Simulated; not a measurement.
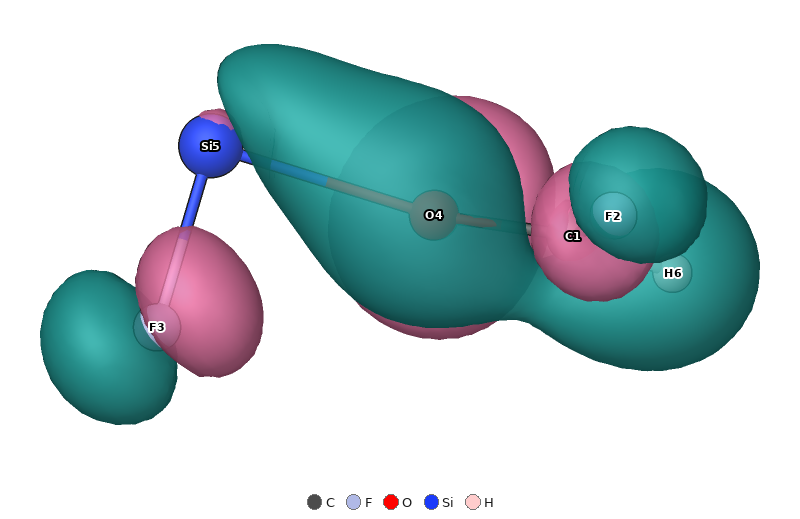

The picture shows: CHF2OSi (SMILES F[CH+]O[Si]F) (charge +1). The HOMO−1 at ±0.1 Å⁻³ᐟ² (teal and pink are the two phases), seen from one side.

Geometry: PBE0-D3(BJ)/def2-SVP.

Level of theory: isolated molecule in a Gaussian basis; Kohn-Sham density functional theory, functional PBE0.

```json
{"atom": "C", "x (Å)": "-0.2430", "y (Å)": "0.3469", "z (Å)": "0.0552"}
{"atom": "F", "x (Å)": "0.4819", "y (Å)": "-0.3624", "z (Å)": "0.8226"}
{"atom": "F", "x (Å)": "0.0635", "y (Å)": "-1.3260", "z (Å)": "-3.0294"}
{"atom": "O", "x (Å)": "-0.7541", "y (Å)": "-0.1229", "z (Å)": "-0.9429"}
{"atom": "Si", "x (Å)": "-1.1987", "y (Å)": "-1.6304", "z (Å)": "-2.1051"}
{"atom": "H", "x (Å)": "-0.3689", "y (Å)": "1.3997", "z (Å)": "0.3622"}
```

Question: Describe this orbital and give its energy.

Answer: It lies mainly on O4 (about 55 %), C1 (about 10 %), F3 (about 10 %) and F2 (about 10 %). Its energy is −17.08 eV.

Cost: the run behind this (6 atoms in its input) needed 10 s on one thread of Arm Neoverse V1. The command was `dft run input.yaml --threads 1 --pin off --max-ram 2610MiB --events-out events.jsonl --progress --plain --runs-dir runs`. The host was shared with other jobs. The program was a development build.
